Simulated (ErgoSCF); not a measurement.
**A workflow on C4H9Cl (1-chlorobutane)**

Aim: the energy (singlet C4H9Cl, HF/def2-SV(P)), then the energy (doublet C4H8Cl, UHF/def2-SV(P)), then the energy (doublet H, UHF/def2-SV(P)), then the energy (doublet C4H8Cl, UHF/def2-SV(P)), then the energy (doublet H, UHF/def2-SV(P)) of C4H9Cl and its partners. 

The calculation is run with ErgoSCF 3.8.

## Step 1: Starting point

C4H9Cl has 14 atoms, charge 0, and is taken as a singlet. SMILES: `CCCCCl`. Geometry: relaxed at PBE0-D4/def2-TZVP.

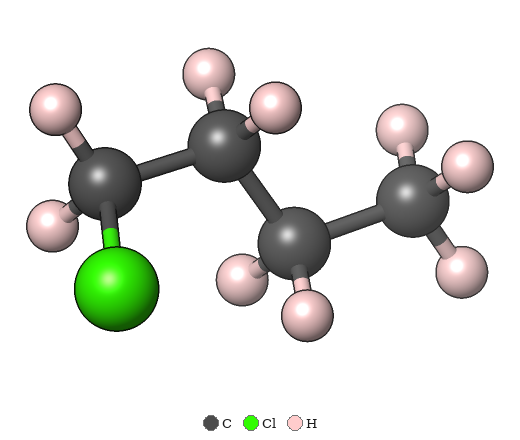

The structure, seen from a chosen angle (carbon dark grey, chlorine green, hydrogen pink).

## Step 2: The energy at HF/def2-SV(P) (run 1)

Input file ergo.in:

```
set_nthreads(1)
tmpdir = "."
basis = "def2-SV(P)"
scf.output_mulliken_pop = 1
scf.max_number_of_iterations = 74
scf.starting_guess_disturbance = 0.05
molecule_inline Angstrom
C     -1.524400     0.759500     0.972100
C     -0.619100     0.408500    -0.195200
C      0.553200    -0.463500     0.220100
C      1.473800    -0.851500    -0.912800
Cl     2.323200     0.561500    -1.610000
H     -1.939800    -0.138700     1.438100
H     -0.976300     1.307300     1.743600
H     -2.360800     1.385100     0.653500
H     -0.238300     1.323100    -0.658700
H     -1.195700    -0.111200    -0.969500
H      1.135500     0.036600     1.001100
H      0.177600    -1.396000     0.661200
H      0.925600    -1.313600    -1.734800
H      2.252500    -1.536300    -0.579900
EOF
run "HF"
```

The basis set def2-SV(P) is read from a file made from the Basis Set Exchange's data (not shown).

On the command line:

```sh
$ ergo ergo.in
```

Standard output:

```text
INMA ERGO version 3.8
[... 48 lines left out ...]
INDE PURIFICATION CONVERGED after 37 iterations
[... 30 lines left out ...]
INSC nuclearEnergy, energy_2el, energy = 225.422264, 483.266901, -600.782527
[... 32 lines left out ...]
INDE PURIFICATION CONVERGED after 29 iterations
[... 28 lines left out ...]
INSC nuclearEnergy, energy_2el, energy = 225.422264, 451.584660, -615.934929
[... 27 lines left out ...]
INDE PURIFICATION CONVERGED after 27 iterations
[... 27 lines left out ...]
INSC nuclearEnergy, energy_2el, energy = 225.422264, 451.516289, -615.934988
[... 15 lines left out ...]
INSC SCF: dipole_moment_z [atomic units] =       0.35997646
[... 15 lines left out ...]
INSC Sum of Mulliken atomic charges:      -0.0000000
```

Wall time 53 s (1 thread of Intel Xeon 6975P-C (Granite Rapids), shared host); peak memory 0.26 GiB.

## Step 3: C4H8Cl, same level (run 2)

Input file input.ego:

```
set_nthreads(1)
molecule_inline Angstrom
C       -1.524400       0.759500       0.972100
C       -0.619100       0.408500      -0.195200
C        0.553200      -0.463500       0.220100
C        1.473800      -0.851500      -0.912800
Cl       2.323200       0.561500      -1.610000
H       -1.939800      -0.138700       1.438100
H       -0.976300       1.307300       1.743600
H       -2.360800       1.385100       0.653500
H       -1.195700      -0.111200      -0.969500
H        1.135500       0.036600       1.001100
H        0.177600      -1.396000       0.661200
H        0.925600      -1.313600      -1.734800
H        2.252500      -1.536300      -0.579900
EOF
scf.max_number_of_iterations = 100
tmpdir = "."
spin_polarization = 1
scf.output_mulliken_pop = 1
basis = "def2-SV(P)"
run "HF"
```

The basis set def2-SV(P) is read from a file made from the Basis Set Exchange's data (not shown).

On the command line:

```sh
$ ergo input.ego
```

Standard output:

```text
INMA ERGO version 3.8
[... 31 lines left out ...]
INDE PURIFICATION CONVERGED after 35 iterations
[... 48 lines left out ...]
INSC nuclearEnergy, energy_2el, energy = 213.655616, 477.383735, -598.172491
[... 51 lines left out ...]
INDE PURIFICATION CONVERGED after 31 iterations
[... 50 lines left out ...]
INDE PURIFICATION CONVERGED after 28 iterations
[... 46 lines left out ...]
INSC nuclearEnergy, energy_2el, energy = 213.655616, 439.770500, -615.299210
[... 46 lines left out ...]
INDE PURIFICATION CONVERGED after 28 iterations
[... 48 lines left out ...]
INDE PURIFICATION CONVERGED after 27 iterations
[... 30 lines left out ...]
INSC SCF: dipole_moment_z [atomic units] =       0.49069284
[... 28 lines left out ...]
INSC Sum of Mulliken atomic spin densities:       1.0000000
```

It took 87 s on 1 thread of Intel Xeon 6975P-C (Granite Rapids), shared host; peak memory 0.26 GiB.

## Step 4: The H atom at the same level (run 3)

Input file job.ego:

```
# H
set_nthreads("env")
molecule_inline Angstrom
H  -0.238300 1.323100 -0.658700
EOF
scf.max_number_of_iterations = 100
basis = "def2-SV(P)"
spin_polarization = 1
tmpdir = "."
scf.output_mulliken_pop = 1
run "HF"
```

The basis set def2-SV(P) is read from a file made from the Basis Set Exchange's data (not shown).

Run the same way, it converges to -0.49928 Eh (log not shown).

## Step 5: C4H8Cl among ghost functions, same level (run 4)

Input file job.ego:

```
# single point, C4H9Cl
set_nthreads("env")
molecule_inline Angstrom
C  -1.524400 0.759500 0.972100
C  -0.619100 0.408500 -0.195200
C  0.553200 -0.463500 0.220100
C  1.473800 -0.851500 -0.912800
Cl 2.323200 0.561500 -1.610000
H  -1.939800 -0.138700 1.438100
H  -0.976300 1.307300 1.743600
H  -2.360800 1.385100 0.653500
H  -1.195700 -0.111200 -0.969500
H  1.135500 0.036600 1.001100
H  0.177600 -1.396000 0.661200
H  0.925600 -1.313600 -1.734800
H  2.252500 -1.536300 -0.579900
EOF
ghost_inline Angstrom
H  -0.238300 1.323100 -0.658700
EOF
ghost_basis = "def2-SV(P)"
basis = "def2-SV(P)"
scf.max_number_of_iterations = 100
scf.output_mulliken_pop = 1
tmpdir = "."
spin_polarization = 1
run "HF"
```

The basis set def2-SV(P) is read from a file made from the Basis Set Exchange's data (not shown).

On the command line:

```sh
$ ergo < job.ego
```

Standard output:

```text
INMA ERGO version 3.8
[... 53 lines left out ...]
INSC nuclearEnergy, energy_2el, energy = 213.655616, 443.663090, -402.383565
[... 47 lines left out ...]
INDE PURIFICATION CONVERGED after 32 iterations
[... 42 lines left out ...]
INDE PURIFICATION CONVERGED after 28 iterations
[... 43 lines left out ...]
INSC nuclearEnergy, energy_2el, energy = 213.655616, 439.759630, -615.299981
[... 43 lines left out ...]
INDE PURIFICATION CONVERGED after 27 iterations
[... 41 lines left out ...]
INDE PURIFICATION CONVERGED after 28 iterations
[... 27 lines left out ...]
INSC SCF: dipole_moment_z [atomic units] =       0.48867663
ERMA Exception (char*) caught in es_run: 'Error in get_mulliken_charges: all basis functions are not centered on atoms.'
```

Standard output:

```text
Exception (char*) caught in es_run: 'Error in get_mulliken_charges: all basis functions are not centered on atoms.'
Inline main molecule with 13 atoms.
Inline ghost molecule with 1 atoms.
Releasing old simple primitive list
```

Run time: 80 s. Hardware: 1 thread of Intel Xeon 6975P-C (Granite Rapids), shared host; peak memory 0.26 GiB.

## Step 6: H among ghost functions at the same level (run 5)

Input file ergo.in:

```
# single point, C4H9Cl
set_nthreads("env")
molecule_inline Angstrom
H       -0.238300       1.323100      -0.658700
EOF
ghost_inline Angstrom
C  -1.524400 0.759500 0.972100
C  -0.619100 0.408500 -0.195200
C  0.553200 -0.463500 0.220100
C  1.473800 -0.851500 -0.912800
Cl 2.323200 0.561500 -1.610000
H  -1.939800 -0.138700 1.438100
H  -0.976300 1.307300 1.743600
H  -2.360800 1.385100 0.653500
H  -1.195700 -0.111200 -0.969500
H  1.135500 0.036600 1.001100
H  0.177600 -1.396000 0.661200
H  0.925600 -1.313600 -1.734800
H  2.252500 -1.536300 -0.579900
EOF
ghost_basis = "def2-SV(P)"
charge = 0
tmpdir = "."
basis = "def2-SV(P)"
spin_polarization = 1
scf.max_number_of_iterations = 100
scf.output_mulliken_pop = 1
run "HF"
```

The basis set def2-SV(P) is read from a file made from the Basis Set Exchange's data (not shown).

Run the same way, it converges to -0.49934 Eh (log not shown).

## Step 7: What came out

```
                                                                                   quantity          value
                                                                     molecule: total energy  -615.93499 Eh
                                                                    molecule: dipole moment         2.09 D
                                                                       C4H8Cl: total energy  -615.29922 Eh
                                                                      C4H8Cl: dipole moment         2.69 D
                                                                               C4H8Cl: ⟨S²⟩          0.759
                                                                       H atom: total energy    -0.49928 Eh
                                                                      H atom: dipole moment         0.00 D
                                                                               H atom: ⟨S²⟩          0.750
                                                 C4H8Cl among ghost functions: total energy  -615.29999 Eh
                                                C4H8Cl among ghost functions: dipole moment         2.69 D
                                                         C4H8Cl among ghost functions: ⟨S²⟩          0.759
                                                      H among ghost functions: total energy    -0.49934 Eh
                                                     H among ghost functions: dipole moment         0.00 D
                                                              H among ghost functions: ⟨S²⟩          0.750
              interaction energy of the rigid parts C4H8Cl and H (parts in their own basis)      -3.714 eV
interaction energy of the rigid parts C4H8Cl and H (parts in the whole basis, counterpoise)      -3.692 eV
```

The interaction energy of the rigid parts C4H8Cl and H (parts in their own basis) is −3.71 eV (−358 kJ/mol): the parts attract. The interaction energy of the rigid parts C4H8Cl and H (parts in the whole basis, counterpoise) is −3.69 eV (−85 kcal/mol): the parts attract. The basis-set superposition error is 2.2 kJ/mol. Mulliken charges (C4H8Cl) run from -0.34 on C1 to +0.17 on H13.
